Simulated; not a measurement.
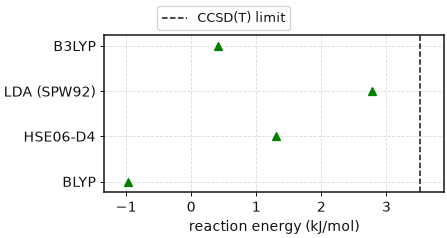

Electronic reaction energy of C₂H₅Cl₂In (C[CH2][In]([Cl])[Cl]) + CH₃BO (B1CO1) → CH₂BCl₂InO ([Cl][In]([Cl])[CH]1BO1) + C₂H₆ (CC) (SMILES in brackets) at several levels (functionals in def2-TZVPP unless a basis is named), isolated molecules at PBE0-D4 triple-zeta geometries, minima by their frequencies, no zero-point or thermal terms. The line is frozen-core CCSD(T) at the basis limit (MP2 extrapolated from triple and quadruple zeta, plus CCSD(T) less MP2 in a smaller set). No dispersion term is added to B3LYP and BLYP. Core potentials past Kr.

> What range do the values span, the line included?

From −1.0 kJ/mol (BLYP) to 3.5 kJ/mol (CCSD(T) limit).

> What do zero-point energy and temperature add?

Zero-point change −0.9 kJ/mol; at 298.15 K and 1 bar the CCSD(T) limit plus thermal terms gives an enthalpy of reaction of 3.2 and a free energy of 9.5 kJ/mol (harmonic PBE0-D4 modes, ideal gas).

Known limits of this run: outer-core shells are correlated without core-valence functions, which makes the correlated values less sure; spin-orbit coupling is left out, and with In it can shift these values; one conformer of each flexible molecule.
